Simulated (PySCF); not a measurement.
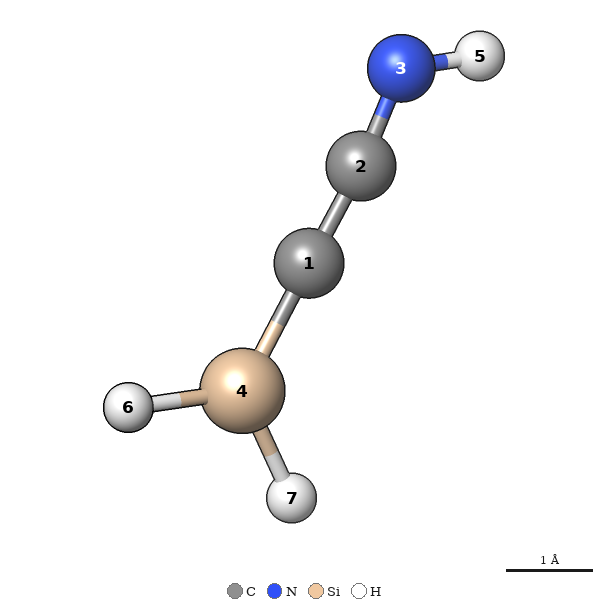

Atoms carry their numbers in the input. The computed structure is the end point of a PBE-D4/def2-SVP optimisation. No frequency run is at hand to confirm it as a minimum.

Estimate the angles C2–C1–Si4, C1–C2–N3, C2–N3–H5, C1–Si4–H6, C1–Si4–H7, H6–Si4–H7.

```
    angle  degrees
C2–C1–Si4    179.4
 C1–C2–N3    173.5
 C2–N3–H5    117.8
C1–Si4–H6    123.2
C1–Si4–H7    123.3
H6–Si4–H7    113.5
```

Run time: the run behind this (7 atoms in its input) took 1.9 min on 2 threads of AMD EPYC 7B13. The host was shared with other jobs.
